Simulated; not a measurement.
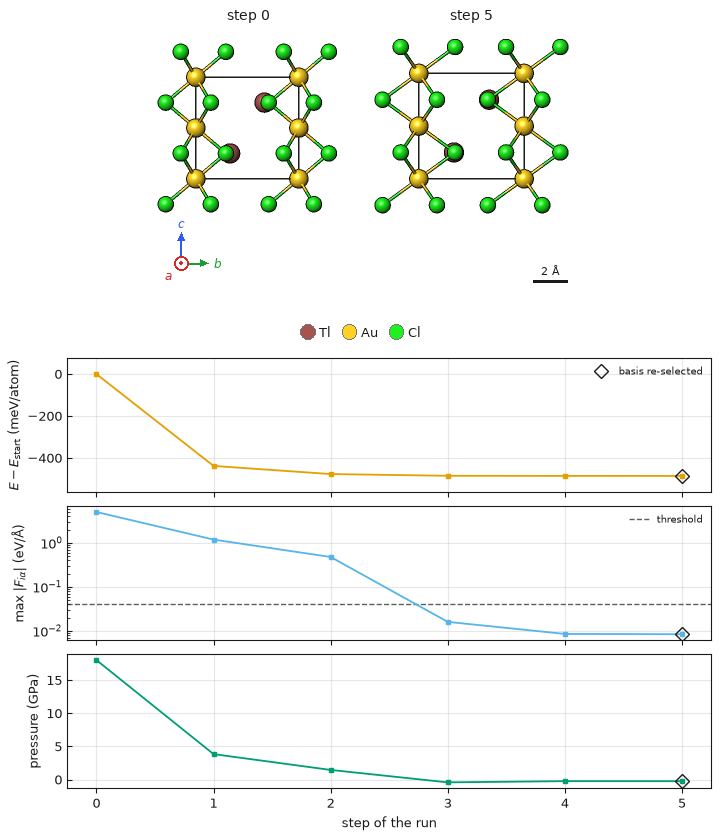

First and last geometry of a relaxation of a crystal of TlAuCl₃ (built on the hexagonal perovskite (2H) type) (coarse preliminary run), with the history of the run. The picture is a ball-and-stick view of the cell of the calculation, seen along the a axis.

Case: hexagonal perovskite (2H) type (P6_3/mmc, No. 194).

All numbers below come from DFT PBE, scalar-relativistic, plane waves, PAW.

Input file:
```yaml
crystal:
  lattice:
    - [7.006324058, 0.0, 0.0]
    - [-3.503162029, 6.0676546214, 0.0]
    - [0.0, 0.0, 5.9858647814]
  atoms:
    - { symbol: Tl, position: [0.3333333333, 0.6666666667, 0.75] }
    - { symbol: Tl, position: [0.6666666667, 0.3333333333, 0.25] }
    - { symbol: Au, position: [0.0, 0.0, 0.5] }
    - { symbol: Au, position: [0.0, 0.0, 0.0] }
    - { symbol: Cl, position: [0.146, 0.2919999999, 0.25] }
    - { symbol: Cl, position: [0.854, 0.146, 0.75] }
    - { symbol: Cl, position: [0.854, 0.7080000001, 0.75] }
    - { symbol: Cl, position: [0.146, 0.854, 0.25] }
    - { symbol: Cl, position: [0.7080000001, 0.854, 0.25] }
    - { symbol: Cl, position: [0.2919999999, 0.146, 0.75] }
basis:
  ecutwfc: 420
kpoints:
  mp_grid: { grid: [3, 3, 4] }
hamiltonian:
  xc: pbe
scf:
  occupations: { method: gaussian, width: 0.1 }
  lower_state_search: "off"
output:
  forces: true
  stress: true
  eigenvalues: true
relax:
  adjacent_minimum: "off"
  f_tol: 0.04
  max_steps: 70
  cell: { stress_tol: 0.4 }
```

Launched with:
```bash
dft run input.yaml --threads 1 --pin off --max-ram 2560MiB --backend cpu --events-out ev --progress --plain --runs-dir out
```

Question: Did the run converge, and what did it change?

Answer: It converged. The largest moves relative to the cell, 0.32 Å, are those of Cl5, Cl6, Cl7, Cl8, Cl9 and Cl10. Cl5 goes along [1 2 0]. Tl and Au stay in place. The drawn cell changes as follows: a = b 7.006 → 7.164 Å (+2.3 %), c 5.986 → 6.213 Å (+3.8 %); the volume changes by +8.5 %. Some distances before and after: Au3–Cl10 2.319 → 2.640 Å. Among the angles between lasting bonds that change: Au3–Cl5–Au4 80.4° → 72.1°, Cl5–Au3–Cl8 82.8° → 88.9°, Cl5–Au3–Cl6 97.2° → 91.1°. The space group stays P6_3/mmc (No. 194). The energy falls by 486 meV per atom in 4 accepted moves (5 points after the start). The largest force component goes from 5 to 0.0084 eV/Å. Pressure: 18.03 GPa at the start and −0.23 GPa at the end. At 1 point the geometry stayed and the basis and grid were re-selected for the new cell (energy shift of 0.2 meV per atom at most each time). Cost: 59 s on 1 thread of Arm Neoverse V2, with other jobs on the host, peak memory 0.55 GiB.

Limits of the set-up: without a dispersion correction the spacing of layers or molecules that only dispersion holds together is unreliable.
